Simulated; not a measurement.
**Run report: ThPb3, single-point calculation**

System: ThPb3 (4 atoms in the cell).
Method: DFT, PBE, plane waves, PAW, spin-orbit coupling.

The structure was built on a prototype by a generator; it need not be a known phase.

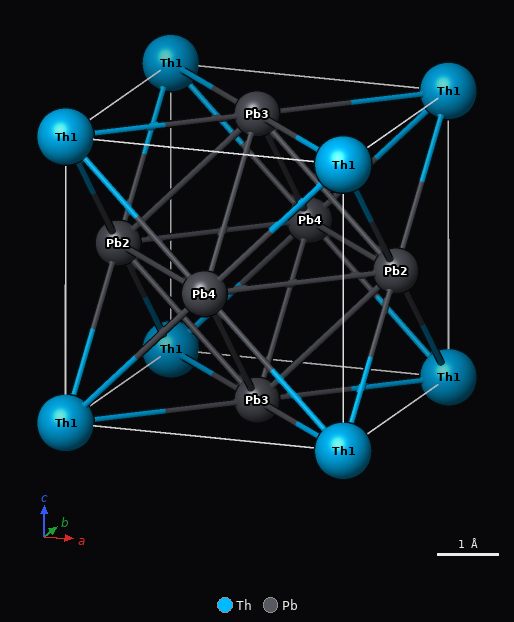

Figure 1. The structure (ball-and-stick view of the cell of the calculation, seen slightly off an axis; atoms are numbered from 1 in the order of the input). An atom can appear more than once, as a periodic image. Near neighbours in the periodic cell (some may lie outside the picture): Th has 12 Pb at 3.48 Å; Pb has 8 Pb at 3.48 Å and 4 Th at 3.48 Å.

Input file
```yaml
crystal:
  LATTICE:
    - [4.9168899674, 0.0, 0.0]
    - [0.0, 4.9168899674, 0.0]
    - [0.0, 0.0, 4.9168899674]
  atoms:
    - { symbol: Th, position: [0.0, 0.0, 0.0] }
    - { symbol: Pb, position: [0.0, 0.5, 0.5] }
    - { symbol: Pb, position: [0.5, 0.5, 0.0] }
    - { symbol: Pb, position: [0.5, 0.0, 0.5] }
basis:
  ecutwfc: 420
  ecutrho_ratio: 4
kpoints:
  mp_grid: { grid: [8, 8, 8] }
hamiltonian:
  xc: pbe
scf:
  occupations: { method: gaussian, width: 0.05 }
  max_iter: 80
output:
  forces: true
  stress: true
magnetization:
  noncollinear: true
  spin_orbit: true
```

Run on 4 threads of Arm Neoverse V2, 24 GiB of memory available, shared host.

Command:
```bash
dft run input.yaml --threads 4 --pin off --max-ram 8192MiB --backend cpu --events-out ev --progress --plain --runs-dir out
```

What the program printed
```
Error: YAML parse error: error: line 2 column 3: unknown field `LATTICE`, expected one of checkpoint, saddle_side, structure_sha256, lattice, periodic, space_group, setting, atoms, reduce_to_primitive, conventional_axes, supercell, defects, symmetry, host
 --> <input>:2:3
  |
1 | crystal:
2 |   LATTICE:
  |   ^ unknown field `LATTICE`, expected one of checkpoint, saddle_side, structure_sha256, lattice, periodic, space_group, setting, atoms, reduce_to_primitive, conventional_axes, supercell, defects, symmetry, host
3 |     - [4.9168899674, 0.0, 0.0]
4 |     - [0.0, 4.9168899674, 0.0]
  |
```

Outcome

```csv
quantity,value
outcome,refused by the program
space group (tolerance 0.01 Å),Pm-3m (221)
```

Diagnosis

This input holds a deliberate fault: a misspelt key (`crystal.lattice`). The program refused the input: “YAML parse error: error: line 2 column 3: unknown field `LATTICE`, expected one of checkpoint, saddle_side, structure_sha256, lattice, periodic, space_group, setting, atoms, reduce_to_primitive, conventional_axes, supercell, defects, symmetry, host --> <input>:2:3 | 1 | crystal: 2 | LATTICE: | ^ unknown field …”

The run behind this (4 atoms in its input) lasted 0.02 s of wall time on 4 threads of Arm Neoverse V2. The machine was shared, so the time is rough. The program was a development build.
